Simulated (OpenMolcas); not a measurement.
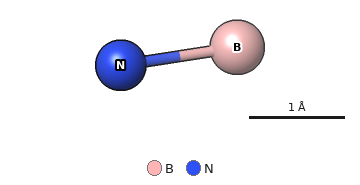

Fig. 1: The input geometry (ball-and-stick view, seen at a tilt). Bond lengths as drawn: B–N 1.32 Å.

**Run report: BN, geometry relaxation (part 1 of 3)**

- system: BN (boron nitride), multiplicity 3
- method: CASSCF/ANO-L-VDZP (OpenMolcas 26.06)

The geometry comes from this level: PBE0-D4/def2-TZVP.

The input
```
>>> EXPORT MOLCAS_PRINT=2
&GATEWAY
COORD
2
bohr
B      0.00000000     0.00000000    -0.04444636
N      0.00000000     0.00000000     2.44143167
BASIS = ANO-L-VDZP
GROUP = NoSym
RICD
>>> COPY $CurrDir/step2.RasOrb $Project.RasOrb
>>> EXPORT MOLCAS_MAXITER=40
>>> Do While
&SEWARD
&RASSCF
FILEORB = $Project.RasOrb
SPIN = 3
NACTEL = 8 0 0
INACTIVE = 2
RAS2 = 8
ORBLISTING = Nothing
ORBAPPEAR = Compact
&SLAPAF
>>> EndDo
```

Machine: 1 thread of Arm Neoverse N1, 16 GiB of memory available, shared host.

Run as:
```bash
export MOLCAS_MEM=1860
pymolcas step14.inp > step14.log
```

Output
```
--- Start Module: gateway ---

                                              &GATEWAY

                       available to each process: 1.9 GB of memory, 1 thread

++    Symmetry information:
      ---------------------

                    Character Table for C1

                             E
                    a        1  x, y, xy, Rz, z, xz, Ry, yz, Rx, I
--

++    Basis set information:
      ----------------------

      Basis set label: B.ANO-L...3S2P1D.

      Electronic valence basis set:
      ------------------
      Associated Effective Charge   5.000000 au
      Associated Actual Charge      5.000000 au
      Nuclear Model: Point charge

      Shell  nPrim  nBasis  Cartesian Spherical Contaminant
         s      14       3        X
         p       9       2        X
         d       4       1                 X

      Basis set label: N.ANO-L...3S2P1D.

      Electronic valence basis set:
      ------------------
      Associated Effective Charge   7.000000 au
      Associated Actual Charge      7.000000 au
      Nuclear Model: Point charge

      Shell  nPrim  nBasis  Cartesian Spherical Contaminant
         s      14       3        X
         p       9       2        X
         d       4       1                 X
--

++    Molecular structure info:
      -------------------------

                    ************************************************
                    **** Cartesian Coordinates / bohr, angstrom ****
                    ************************************************

     Center  Label                x              y              z                     x              y              z
        1      B1               0.000000       0.000000      -0.044446              0.000000       0.000000      -0.023520
        2      N2               0.000000       0.000000       2.441432              0.000000       0.000000       1.291950
--

            Nuclear Potential Energy             14.07953229 au

--- Stop Module: gateway /rc=_RC_ALL_IS_WELL_ ---

>>> COPY step2.RasOrb step14.RasOrb

>>> EXPORT MOLCAS_MAXITER = 40

--- Start Module: seward ---

                                              &SEWARD

                       available to each process: 1.9 GB of memory, 1 thread

               SEWARD will generate:
                  Multipole Moment integrals up to order  2
                  Kinetic Energy integrals
                  Nuclear Attraction integrals (point charge)
                  One-Electron Hamiltonian integrals
                  Velocity integrals
                  Orbital angular momentum around (  0.0000   0.0000   1.3473 )
                  Velocity quadrupole around (  0.0000   0.0000   1.3473 )
                  RI decomposed two-electron repulsion integrals stored Cholesky style
                   - acCD auxiliary basis
                   - CD Threshold:   1.00E-04

                   Integrals are discarded if absolute value <: 1.00E-14
                   Integral cutoff threshold is set to       <: 1.00E-16

            Nuclear Potential Energy             14.07953229 au

      Basis set specifications :
      Symmetry species         a
      Basis functions           28

--- Stop Module: seward /rc=_RC_ALL_IS_WELL_ ---

--- Start Module: rasscf ---

                                              &RASSCF

                       available to each process: 1.9 GB of memory, 1 thread

      Header of the ONEINT file:
      --------------------------

      OrdInt status: non-squared

      Cartesian coordinates in angstrom:
      -----------------------------------------------------
      No.  Label        X            Y            Z
      -----------------------------------------------------
       1   B1         0.00000000   0.00000000  -0.02352000
       2   N2         0.00000000   0.00000000   1.29195000
      -----------------------------------------------------
      Nuclear repulsion energy =   14.07953229

++    Wave function specifications:
      -----------------------------

      Number of closed shell electrons           4
      Number of electrons in active shells       8
      Max number of holes in RAS1 space          0
      Max nr of electrons in RAS3 space          0
      Number of inactive orbitals                2
      Number of active orbitals                  8
      Number of secondary orbitals              18
      Spin quantum number                      1.0
      State symmetry                             1
--

++    Orbital specifications:
      -----------------------

      Symmetry species                           1
                                                 a
      Frozen orbitals                            0
      Inactive orbitals                          2
      Active orbitals                            8
      RAS1 orbitals                              0
      RAS2 orbitals                              8
      RAS3 orbitals                              0
      Secondary orbitals                        18
      Deleted orbitals                           0
      Number of basis functions                 28
--

++    CI expansion specifications:
      ----------------------------

      Number of CSFs                          2352
      Number of determinants                  3136
      Number of root(s) required                 1
      Root chosen for geometry opt.              1
      CI root used                               1

      highest root included in the CI            1
      max. size of the explicit Hamiltonian    200
--

++    Optimization specifications:
      ----------------------------

      RASSCF algorithm: LK RI/DF
      Maximum number of macro iterations       200
      Maximum number of SX iterations          100
      Threshold for RASSCF energy            1.000E-08
      Threshold for max MO rotation          1.000E-01
      Threshold for max BLB element          1.000E-04
      Level shift parameter                  5.000E-01
      Make Quasi-Newton update
--

      The MO-coefficients are taken from the file:
      step14.RasOrb
      Title: RASSCF average (pseudo-natural) orbitals

      Total molecular charge    0.00

      ************************************************************************************************************************
      *                                            Wave function control section                                             *
      ************************************************************************************************************************

                                         RASSCF iterations: Energy and convergence statistics
                                         ----------------------------------------------------

          iter iter root      energy       change     param      element    value   shift minimum  type update hh:mm:ss
 Nr of preliminary CI iterations:   5
        1   1    8    1   -79.09212794    0.00E+00  -4.70E-02    6  22 1 -2.85E-02*  0.19   0.00    SX    NO    0:00:00
        2   3    8    1   -79.09617442   -4.05E-03* -2.26E-02    6  22 1 -1.11E-02*  0.20   0.00    SX    NO    0:00:00
        3   3    8    1   -79.09678082   -6.06E-04* -1.18E-02    6  22 1 -4.58E-03*  0.20   0.00    SX    NO    0:00:00
        4   4    7    1   -79.09690547   -1.25E-04*  6.15E-03    6  22 1 -1.98E-03*  0.20   0.00    SX    NO    0:00:00
        5   4    7    1   -79.09693442   -2.89E-05*  6.15E-03    6  22 1 -9.13E-04*  0.20   2.02    LS   YES    0:00:00
        6   4    6    1   -79.09694431   -9.89E-06*  1.19E-03    4  15 1  2.73E-04*  0.20   1.02    QN   YES    0:00:00
        7   3    6    1   -79.09694514   -8.32E-07*  1.14E-03    4  15 1  1.49E-04*  0.20   1.97    LS   YES    0:00:00
        8   4    6    1   -79.09694541   -2.64E-07* -3.28E-04    1   6 1 -8.13E-05   0.20   1.00    QN   YES    0:00:00
        9   3    5    1   -79.09694546   -5.05E-08*  3.64E-04    5  20 1  2.26E-05   0.20   1.65    QN   YES    0:00:00
       10   3    4    1   -79.09694547   -1.42E-08* -5.91E-05    4  14 1 -8.97E-06   0.20   1.09    QN   YES    0:00:00
       11   1    4    1   -79.09694547   -5.38E-10  -1.19E-05    4  14 1 -4.68E-06   0.20   1.12    QN   YES    0:00:00
      Convergence after 11 iterations
       12   1    4    1   -79.09694547   -7.19E-11  -1.19E-05    4  23 1  9.64E-07   0.20   1.12    QN   YES    0:00:00

      ************************************************************************************************************************
                                                      Wave function printout:
                       occupation of active orbitals, and spin coupling of open shells (u,d: Spin up or down)
      ************************************************************************************************************************

      Note: transformation to natural orbitals
      has been made, which may change the order of the CSFs.

      printout of CI-coefficients larger than  0.05 for root  1
      energy=     -79.096945
      conf/sym  11111111     Coeff  Weight
             1  222uu000  -0.96240 0.92621
            11  2u2200u0   0.06450 0.00416
            23  22uduu00   0.05386 0.00290
            47  2ud2uu00   0.06504 0.00423
            82  22uu0du0   0.09676 0.00936
           107  2u2u00ud   0.05018 0.00252
           246  220uu200   0.12967 0.01682

      Natural orbitals and occupation numbers for root  1
      sym 1:   1.986623   1.963512   1.931045   1.006922   0.983728   0.072168   0.035569   0.020434

      ************************************************************************************************************************
      *                                                    Final results                                                     *
      ************************************************************************************************************************

++    Final optimization conditions:
      ------------------------------

      Average CI energy                             -79.09694547
      RASSCF energy for state  1                    -79.09694547
      Super-CI energy                                -0.00000000
      RASSCF energy change                            0.00000000
      Max change in MO coefficients              -3.443E-05
      Max non-diagonal density matrix element    -1.191E-05
      Maximum BLB matrix element                  9.643E-07
      (orbital pair   4,  23 in symmetry   1)
      Norm of electronic gradient            2.440E-06
--

      Final state energy(ies):
      ------------------------

::    RASSCF root number  1 Total energy:    -79.09694547
      Von Neumann Entropy (Root   1) =  1.43041

      Mulliken population analysis for root number:  1
      -----------------------------------------------

++    Molecular charges:
      ------------------

      Mulliken charges per centre
      ---------------------------

                B1      N2
      Total    5.0479  6.9521

      N-E     -0.0479  0.0479

      Total electronic charge=   12.000000

      Total            charge=   -0.000000
--

      Expectation values of various properties for root number:  1
      -----------------------------------------------------------

++    Molecular properties:
      ---------------------

      Charge (e):
                      =   -0.0000
      Dipole Moment (debye):
      Origin of the operator (angstrom)=    0.0000    0.0000    0.7129
                   X= -8.3807E-10               Y= -1.4282E-09               Z= -1.7607E+00           Total=  1.7607E+00
      Quadrupole Moment (debye*angstrom):
      Origin of the operator (angstrom)=    0.0000    0.0000    0.7129
                  XX= -1.1931E+01              XY=  8.5388E-01              XZ= -1.1360E-09              YY= -1.0934E+01
                  YZ= -1.9675E-09              ZZ= -1.1956E+01
      In traceless form (debye*angstrom)
                  XX= -4.8569E-01              XY=  1.2808E+00              XZ= -1.7040E-09              YY=  1.0088E+00
                  YZ= -2.9513E-09              ZZ= -5.2309E-01
--

      Mulliken spin population analysis for root number:  1
      ---------------------------------------------------

++    Molecular charges:
      ------------------

      Mulliken spin population per centre
      ---------------------------

                B1      N2
      Total    1.2115  0.7885

      Total electronic spin=    2.000000
--

      LoProp population analysis for root number:  1
      -----------------------------------------------

++    LoProp analysis:
      ----------------

++    Static properties:
      ------------------

      LoProp Charges per center

                   B1       N2
      Nuclear      5.0000   7.0000
      Electronic  -4.7329  -7.2671

      Total        0.2671  -0.2671
--

      Natural Bond Order analysis for root number:  1

++    Natural Bond Order analysis
      ---------------------------
      Based on LoProp computed density
      -------------------------------------------------------------------------------------
      Atom A       Atom B       Bond Order
        B1           N2             0.756
      -------------------------------------------------------------------------------------
      NBO located      1.511 electrons involved in    1 bonds.
      NBO located      0.999 non-bonded electrons on atom B1
      NBO located      0.994 non-bonded electrons on atom N2
      The remaining    2.940 electrons are to be considered as diffuse
--

--

      Average orbitals are written to the RASORB file
      Natural orbitals for root   1 are written to the RASORB.1 file
      Spin density orbitals for root   1 are written to the SPDORB.1 file

--- Stop Module: rasscf /rc=_RC_ALL_IS_WELL_ ---
--- Module rasscf spent 2 seconds ---

--- Start Module: slapaf ---

                                              &SLAPAF

                       available to each process: 1.9 GB of memory, 1 thread

--- Stop Module: slapaf /rc=_RC_INVOKED_OTHER_MODULE_ ---

--- Start Module: alaska ---

                                              &ALASKA

                       available to each process: 1.9 GB of memory, 1 thread

                     Threshold for contributions to the gradient: 1.000E-07

                    ********************************************
                    * Symmetry Adapted Cartesian Displacements *
                    ********************************************

           Irreducible representation : a
           Basis function(s) of irrep: x, y, xy, Rz, z, xz, Ry, yz, Rx, I

 Basis Label        Type   Center Phase
   1   B1           x         1     1
   2   B1           y         1     1
   3   B1           z         1     1
   4   N2           x         2     1
   5   N2           y         2     1
   6   N2           z         2     1

                     No automatic utilization of translational and rotational invariance of the energy is employed.

 RI-ERI gradients!

 **************************************************
 *              Molecular gradients               *
 **************************************************

  Irreducible representation: a
 ------------------------------------------------------------------------------------------
                              X                       Y                       Z
 ------------------------------------------------------------------------------------------
  B1               -2.34129582595295E-11   -3.60202514178206E-11    4.72631515914053E-02
  N2                2.34129582595286E-11    3.60202514178175E-11   -4.72631515914106E-02
 ------------------------------------------------------------------------------------------

--- Stop Module: alaska /rc=_RC_ALL_IS_WELL_ ---

--- Start Module: slapaf ---

                                              &SLAPAF

                       available to each process: 1.9 GB of memory, 1 thread

++       Slapaf input parameters:
         ------------------------

 Maximum number of iterations:                40
 Convergence test a la Schlegel.
 Convergence criterion on gradient/para.<=: 3.0E-04
 Convergence criterion on step/parameter<=: 3.0E-04
 Convergence criterion on energy change <=: 0.0E+00
 Parameters for step-restricted optimization
 Maximum step length (initial seed):       3.00E-01

 -RFO activated with parameters:
   Maximum number of data points used in RFO:      5
 Line search is performed

 -Optimization for minimum.
  Optimization method: RS-RFO.

 -Initial Hessian guessed by Hessian Model Function (HMF).
  HMF augmented with weak interactions.

 -Hessian update method: Broyden-Fletcher-Goldfarb-Shanno
  Maximum number of points in Hessian update:  5

 -Relaxation will be done on non-redundant internal coordinates, based on
  force constant weighted redundant internal coordinates.

--

 ******************************************
 * Statistics of the internal coordinates *
 ******************************************
 Translations and Rotations:         0
 Bonds                     :         1
 Angles                    :         0
 Torsions                  :         0
 Out-of-plane angles       :         0
```

The OpenMolcas run behind this (2 atoms in its input) took 14 s (wall time) on one thread of Arm Neoverse N1. The machine was shared, so the time is rough.
